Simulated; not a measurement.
Two systems, one method.

Level of theory: plane-wave DFT, PBE-D3(BJ), built-in PAW. Run with cutoff 420 eV, 12×12×1 k-mesh, smearing width 0.02585 eV, 2 layers, field -0.1 V/Å, PAW set soft 2. Semilocal functionals give gaps that are too small, and excitons are not included. Spin-orbit coupling is left out, which matters for the bands of elements this heavy.

**A.** 1T-PtSe2 under alpha-Al2Se3 ferroelectric layer, AB.

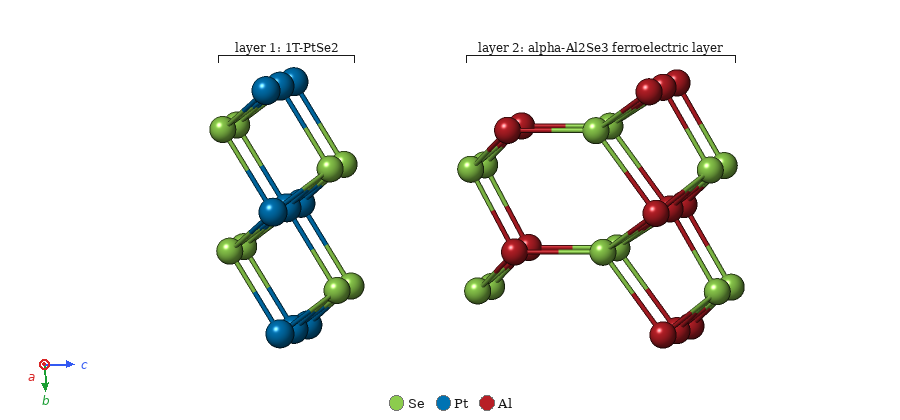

The structure (selenium green, platinum blue, aluminium red). 2×2×1 cells are drawn. Some periodic images of atoms are drawn too.

The cell holds 8 atoms: 5 Se, 1 Pt and 2 Al. Cell: a = 3.726 Å, b = 3.726 Å, c = 30.573 Å, α = 90.0°, β = 90.0°, γ = 120.0°. Regions: layer 1: 1T-PtSe2, 3 atoms (2 Se and 1 Pt); layer 2: alpha-Al2Se3 ferroelectric layer, 5 atoms (3 Se and 2 Al). Vacuum lies along c.

```xyz
8
Lattice="3.7258 0.0000 0.0000 -1.8629 3.2266 0.0000 0.0000 0.0000 30.5735" Properties=species:S:1:pos:R:3
Se    1.8629    1.0755    9.0000
Pt    0.0000    0.0000   10.3138
Se    0.0000    2.1511   11.6246
Se    0.0000    2.1511   15.3041
Al    1.8629    1.0755   16.4533
Se    1.8629    1.0755   18.7643
Al    0.0000    0.0000   20.3364
Se    0.0000    2.1511   21.5735
```

**B.** 1T-MgBr2 under alpha-Al2Se3 ferroelectric layer, AC.

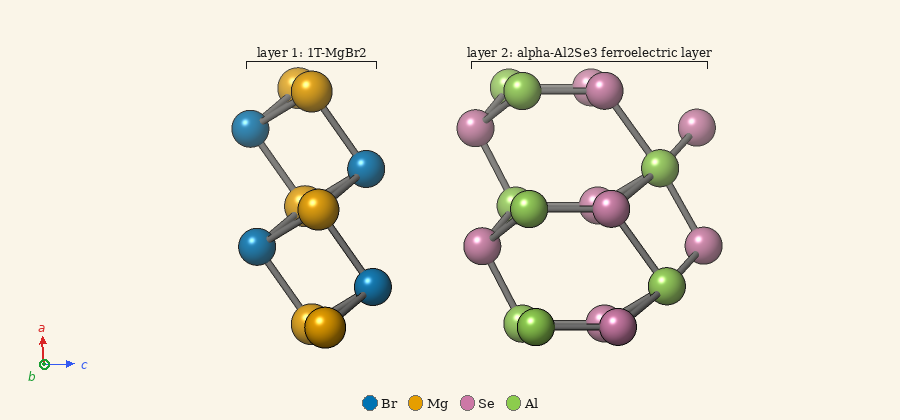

The structure (bromine blue, magnesium orange, selenium pink, aluminium green). 2×1×1 cells are drawn.

The cell holds 8 atoms: 2 Br, 1 Mg, 3 Se and 2 Al. Cell: a = 3.763 Å, b = 3.763 Å, c = 30.568 Å, α = 90.0°, β = 90.0°, γ = 120.0°. Regions: layer 1: 1T-MgBr2, 3 atoms (2 Br and 1 Mg); layer 2: alpha-Al2Se3 ferroelectric layer, 5 atoms (3 Se and 2 Al). Vacuum lies along c.

```xyz
8
Lattice="3.7631 0.0000 0.0000 -1.8816 3.2590 0.0000 0.0000 0.0000 30.5682" Properties=species:S:1:pos:R:3
Br    1.8816    1.0863    9.0000
Mg    0.0000    0.0000   10.5371
Br    0.0000    2.1726   12.0694
Se    1.8816    1.0863   15.3380
Al    0.0000    0.0000   16.4668
Se    0.0000    0.0000   18.7787
Al    0.0000    2.1726   20.3445
Se    1.8816    1.0863   21.5682
```

**Question.** For which is the gap on the path larger?

A larger difference of electronegativity makes bonds more ionic and tends to widen the gap: it is 1.6 in B and 0.9 in A. B: 1.66 eV, against 0.607 eV for A. The difference is 1.05 eV, a factor of 2.7.

For A:

The electronic bands at the labelled points (eV, zero at the Fermi level of the run, which the smearing sets inside the gap):

| point | band 49 | band 50 | band 51 | band 52 | band 53 | band 54 | band 55 | band 56 |
| --- | --- | --- | --- | --- | --- | --- | --- | --- |
| Γ | -0.80 | -0.80 | -0.36 | -0.36 | 1.64 | 1.86 | 1.86 | 2.85 |
| M | -2.41 | -2.32 | -1.26 | -0.80 | 1.19 | 1.41 | 1.61 | 1.82 |
| K | -2.38 | -2.07 | -2.02 | -0.81 | 0.67 | 0.71 | 1.74 | 2.86 |
| Γ | -0.80 | -0.80 | -0.36 | -0.36 | 1.64 | 1.86 | 1.86 | 2.85 |

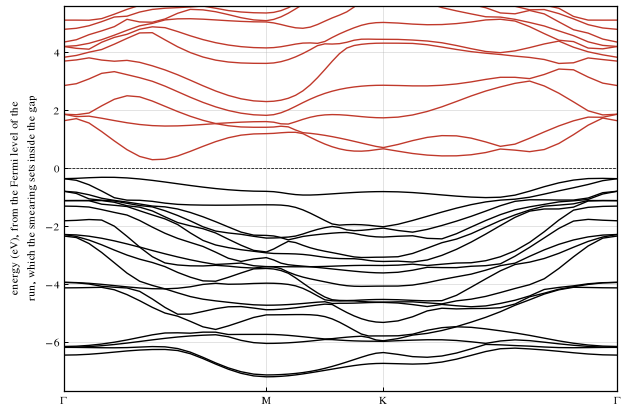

Electronic bands along the path; lines of filled and empty bands in two colours.

For B:

| point | band 36 | band 37 | band 38 | band 39 | band 40 | band 41 | band 42 | band 43 |
| --- | --- | --- | --- | --- | --- | --- | --- | --- |
| Γ | -1.31 | -1.31 | -0.90 | -0.90 | 0.99 | 1.88 | 2.29 | 2.90 |
| M | -3.21 | -2.81 | -1.67 | -1.27 | 0.82 | 1.35 | 1.91 | 2.25 |
| K | -3.59 | -3.39 | -2.78 | -1.21 | 1.38 | 2.33 | 3.19 | 3.90 |
| Γ | -1.31 | -1.31 | -0.90 | -0.90 | 0.99 | 1.88 | 2.29 | 2.90 |

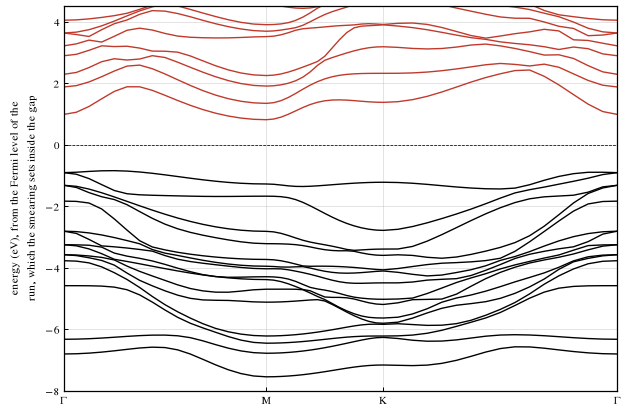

Wall times in the study that this comes from, which may hold more runs than are used here (PBE-D3(BJ), 8 atoms, k-mesh 12×12×1, cutoff 420 eV), all on 4 threads of Intel Xeon at 2.50GHz (Skylake/Cascade Lake), shared host:

| run | formula | runs | wall time |
| --- | --- | --- | --- |
| cell relaxation | MgAl2Se3Br2 | 1 | 7.3 min |
| SCF, bands and DOS | MgAl2Se3Br2 | 1 | 46 s |
| SCF and bands | MgAl2Se3Br2 | 2 | 45 to 47 s each |
| cell relaxation | Al2PtSe5 | 1 | 9.2 min |
| SCF, bands and DOS | Al2PtSe5 | 1 | 63 s |
| SCF and bands | Al2PtSe5 | 2 | 67 to 68 s each |

[Logs are printed without paths, hosts, clocks, repeated set-up lines and the standing remarks that a program may print on its own settings, such as how far it seeks lower states.]

[Hosts, paths, dates, database ids (printed as entryN), source tags and the programs' standing remarks are cut or masked in the printed files.]

[Maps of the electrostatic potential energy from the program leave out the sawtooth potential of an applied field or a dipole correction, so their vacuum need not be flat; planar profiles and work functions include it.]
